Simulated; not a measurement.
# Electron transmission: In chain with one Pd atom in line

The transmission of an In chain with one Pd atom in line, at zero bias (PBE). The grey steps count the channels that the perfect lead has open at each energy, the most that could pass. Spin–orbit coupling is left out. Both spins are treated alike.

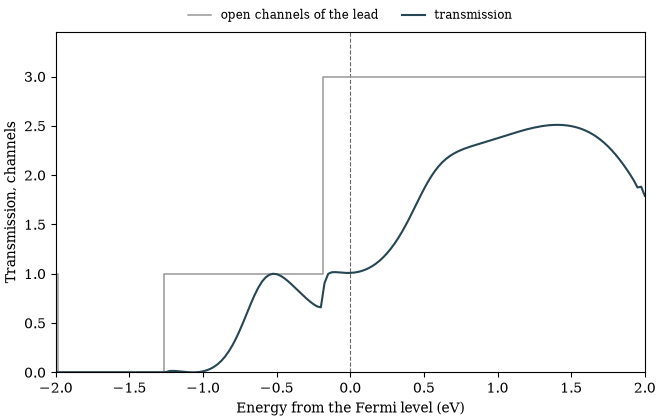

At the Fermi level the lead offers three channels for each spin, of which 1.01 get through. That makes a conductance of 1.01 G₀ (G₀ = 2e²/h). The leads are straight, evenly spaced chains, which a free chain of such atoms needn't be. Between the leads the chain isn't straight: an atom stands 0.9 Å off the axis.

Values given without a source come from calculations.

The run (SCF and transmission, PBE, In12Pd, 13 atoms, k-mesh 1×1×2, cutoff 420 eV) took 99 s on 4 threads of Arm Neoverse V2, shared host.
